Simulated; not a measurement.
# Single-point calculation, with input and output: PBr3

- system: PBr3 (phosphorus tribromide)
- method: HF/6-31G**, RHF

The geometry comes from this level: PBE0-D4/def2-TZVP.

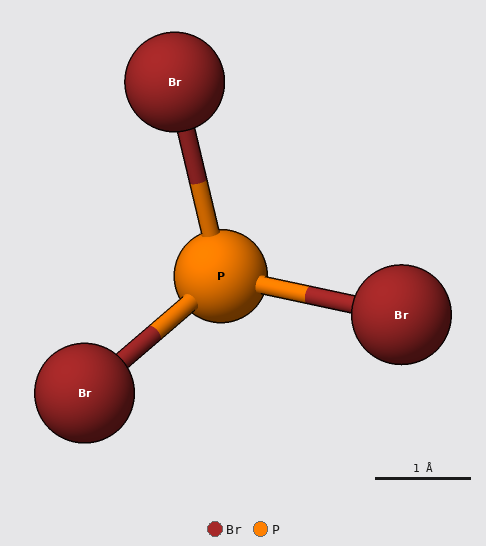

*The input geometry (ball-and-stick view, seen on its broad side).*

Bond lengths as drawn: Br–P 2.22 Å.

The input:
```yaml
basis:
  gaussian: {orbitals: 6-31G_st__st_-spherical.json}
crystal:
  periodic: [false, false, false]
  atoms:
    - {symbol: Br, position_ang: [-0.187020, 0.461130, 1.938200]}
    - {symbol: P, position_ang: [-0.627950, -0.405170, -0.060820]}
    - {symbol: Br, position_ang: [1.282150, -1.446880, -0.516700]}
    - {symbol: Br, position_ang: [-0.467180, 1.390910, -1.360660]}
magnetization: {spin_polarized: false}
hamiltonian: {xc: hf}
```

Run on 1 thread of Arm Neoverse V2, 24 GiB of memory available, shared host.

Launched with:
```bash
dft run in.yaml --threads 1 --pin off --max-ram 3480MiB --events-out events.jsonl --progress --plain --runs-dir runs
```

Log:
```
Functional definition: HF
  name "HF"
  exchange = exact_x
  correlation = 0
1122 factors; integrals over basis functions are off by at most 8.2e-4 eV
mean field evaluation 1: about -219242.0181 eV, gradient 2.4e1 eV
mean field evaluation 2: about -219242.0830 eV, gradient 2.4e1 eV
mean field evaluation 4: about -219244.1490 eV, gradient 2.1e0 eV
mean field evaluation 8: about -219244.2035 eV, gradient 2.9e-1 eV
mean field -219244.20455614 eV, -8057.0759083787 hartree, gradient 9.1e-6 eV, S^2 0.000000; 0 other end points of the search recorded, 0 dependent functions left out
reference -219244.20455614 eV, -8057.0759083787 hartree; 60, 60 occupied and 54, 54 virtual orbitals, 1122 factors
Total energy: -219244.20455614 eV, -8057.0759083787 hartree
```

Summary:

- outcome: converged
- total energy: −8057.075908 hartree
- basis functions: 114
- SCF solution under orbital rotations: stable
- wall time: 3.3 s
- peak memory: 0.28 GiB
